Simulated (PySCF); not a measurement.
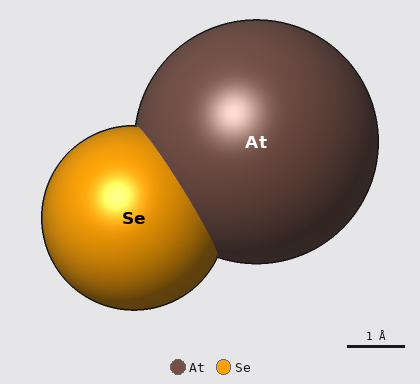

A diatomic species, drawn at its M06/def2-TZVPP (UKS) bond length. The species is neutral and a spin doublet. Singly occupied orbitals: π↑. Program: PySCF 2.14.0; At def2-TZVPP with ECP60, Se def2-TZVPP; scalar-relativistic core potentials.

Give the equilibrium distance, the harmonic wavenumber and the dissociation energy to ground-configuration atoms with M06/def2-TZVPP (UKS); TPSS/def2-TZVPP (UKS).

The species is SeAt.

```json
{"level": "M06/def2-TZVPP (UKS)", "r_e (Å)": "2.549", "ω_e (cm⁻¹)": "242", "D_e (eV)": "2.32"}
{"level": "TPSS/def2-TZVPP (UKS)", "r_e (Å)": "2.553", "ω_e (cm⁻¹)": "238", "D_e (eV)": "2.37"}
```
